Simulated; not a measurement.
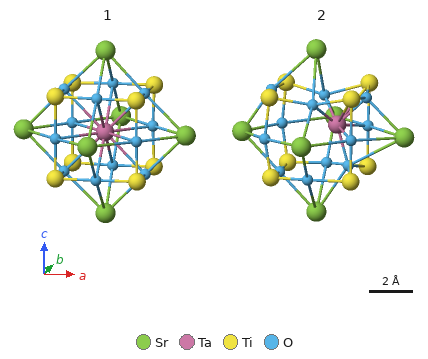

Two geometries of a defect cell of composition Sr7TaTi8O24 (cell charge +1), drawn at one scale. One is the start of a relaxation, the other its converged end. Style: ball-and-stick. Shown: the atoms within 4.2 Å of the atom that moves most (axes of the cell of the calculation (origin shifted)), slightly off an axis.

The calculation used DFT, PBEsol, PAW, plane waves. Set-up: plane-wave cutoff 420 eV; k-point mesh 1 × 1 × 1; mesh shifted by (0.25, 0.25, 0.25); collinear spin; atoms relaxed in a fixed cell; force threshold 0.03 eV/Å; at most 80 steps.

Question: Which of the two is the end point?

Answer: Structure 2 is the relaxed one. The largest move is that of the Ta atom, 0.96 Å along [2 0 1]. By element the largest moves are Ta 0.96 Å, O 0.71 Å, Sr 0.23 Å, Ti 0.13 Å. The lattice vectors keep their values. Among the contacts that change: O–Ta 2.746 → 3.694 Å, O–Ta 2.797 → 3.692 Å, O–Ta 2.778 → 3.639 Å, O–Ta 2.703 → 1.942 Å. Bonds break: O–Ta (2.75 → 3.69 Å), O–Ta (2.78 → 3.64 Å), O–Ta (2.80 → 3.69 Å). Among the angles between lasting bonds that change: Ta–O–Ti 88.9° → 136.1°, Ta–O–Ti 91.2° → 133.3°, Ti–O–Ti 178.3° → 138.2°. After 14 geometry steps the energy has fallen by 4.615 eV per cell of the calculation. Largest force component: 1.6 eV/Å at the start, 0.027 eV/Å at the end. The run took 2.4 min on 7 threads of Arm Neoverse-V2, peak memory 1.5 GiB.

Limits of the set-up: the periodic images lie only 7.8 Å apart, so the values are limited by the cell's size; the cell is charged, on a uniform background, and energies carry no finite-size correction.
